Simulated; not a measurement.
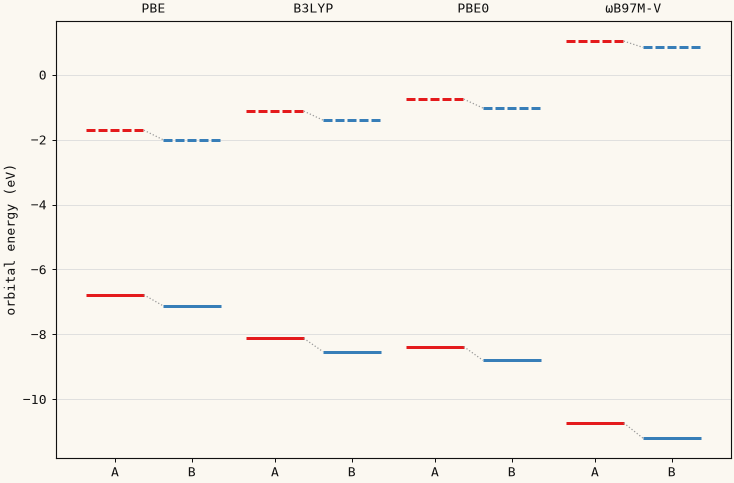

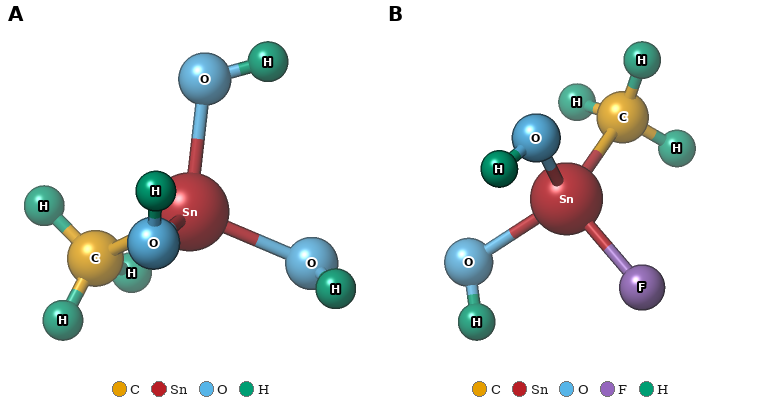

One change: A, CH₆O₃Sn (SMILES [CH3][Sn]([OH])([OH])[OH]), becomes B, CH₅FO₂Sn (SMILES [CH3][Sn]([OH])([OH])[F]). OH on Sn is replaced by F. HOMO (solid) and LUMO (dashed) computed in def2-TZVPP at PBE0-D4/def2-TZVP geometries, both minima by their frequencies, gas phase. Empty levels above zero depend strongly on the basis.

> What does the change do to HOMO and LUMO?

PBE: the HOMO falls by 0.34 eV, the LUMO falls by 0.30 eV, and the separation goes from 5.07 to 5.12 eV. B3LYP: the HOMO falls by 0.41 eV, the LUMO falls by 0.28 eV, and the separation goes from 7.00 to 7.14 eV. PBE0: the HOMO falls by 0.42 eV, the LUMO falls by 0.28 eV, and the separation goes from 7.63 to 7.78 eV. ωB97M-V: the HOMO falls by 0.47 eV, the LUMO falls by 0.19 eV, and the separation goes from 11.77 to 12.05 eV.

> Do the functionals agree on the effect?

They agree on the direction for both levels; the HOMO shift lies between −0.47 and −0.34 eV and the LUMO shift between −0.30 and −0.19 eV, while the separations themselves differ by up to 6.9 eV between functionals.

Note: core potentials past krypton; spin-orbit coupling is left out, and with Sn it can shift these values.
